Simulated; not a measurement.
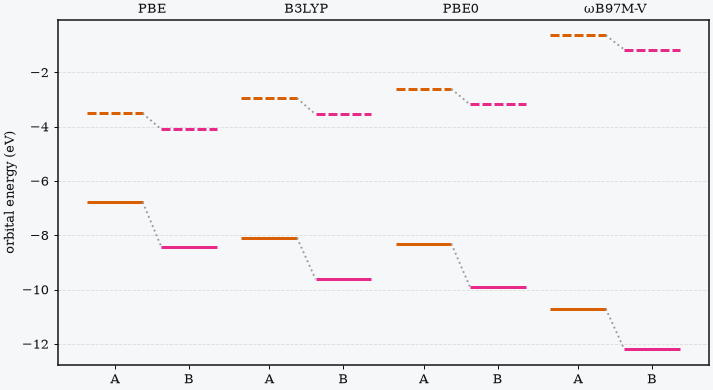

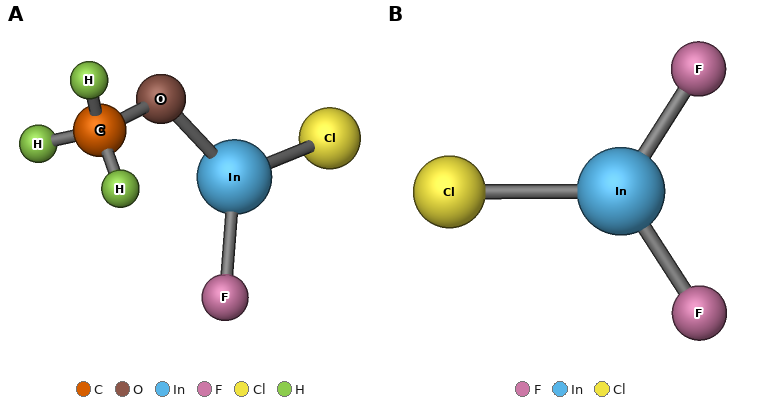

One change: A, CH₃ClFInO (SMILES C[O][In]([F])[Cl]), becomes B, InClF₂ (SMILES [F][In]([F])[Cl]). CH₃O (bound through O) on In is replaced by F. HOMO (solid) and LUMO (dashed) computed in def2-TZVPP at PBE0-D4/def2-TZVP geometries, both minima by their frequencies, gas phase.

### What does the change do to HOMO and LUMO?

PBE: the HOMO falls by 1.63 eV, the LUMO falls by 0.58 eV, and the separation goes from 3.27 to 4.32 eV. B3LYP: the HOMO falls by 1.53 eV, the LUMO falls by 0.60 eV, and the separation goes from 5.14 to 6.07 eV. PBE0: the HOMO falls by 1.59 eV, the LUMO falls by 0.57 eV, and the separation goes from 5.70 to 6.72 eV. ωB97M-V: the HOMO falls by 1.50 eV, the LUMO falls by 0.52 eV, and the separation goes from 10.06 to 11.04 eV.

### Do the functionals agree on the effect?

They agree on the direction for both levels; the HOMO shift lies between −1.63 and −1.50 eV and the LUMO shift between −0.60 and −0.52 eV, while the separations themselves differ by up to 6.8 eV between functionals.

Note: core potentials past krypton; spin-orbit coupling is left out, and with In it can shift these values; one conformer of each flexible molecule.
